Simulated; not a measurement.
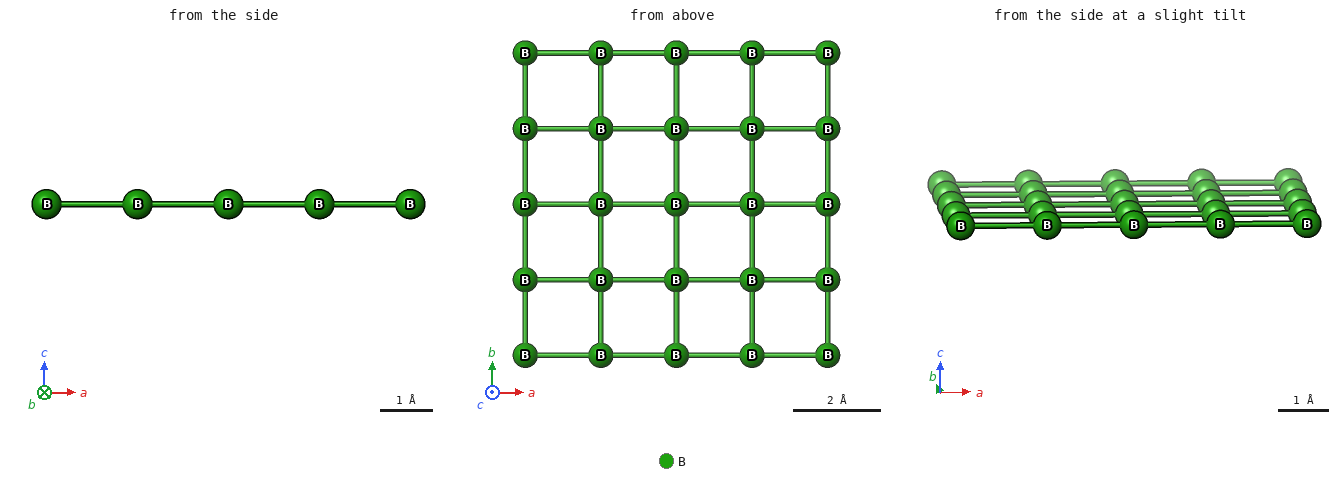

A ball-and-stick picture of a periodic sheet, seen from the side, from above and from the side at a slight tilt. The surface normal points up in side views; the vacuum is left out. 4×4 cells are drawn in the plane, with atoms at the edges repeated.

The cell holds 1 B.

Question: What is its extent along the surface normal?

Answer: About 0.0 Å from the lowest to the highest atom.

Question: What does the bonding look like?

Answer: The B atoms are each bonded to four B in a square planar arrangement at about 1.8 Å. The contacts within bonding distance build B layers parallel to the surface.

Provenance: a structure type filled with this element by a generator (whether the element takes this form wasn't checked). What is shown is the relaxed result from DFT PBE, scalar-relativistic, plane waves, PAW.

The PBE cell relaxation behind this took 46 s (wall time) on one thread of Arm Neoverse N1, with a peak memory of 0.37 GiB. The host was shared, so the time is rough. The program was a development build.
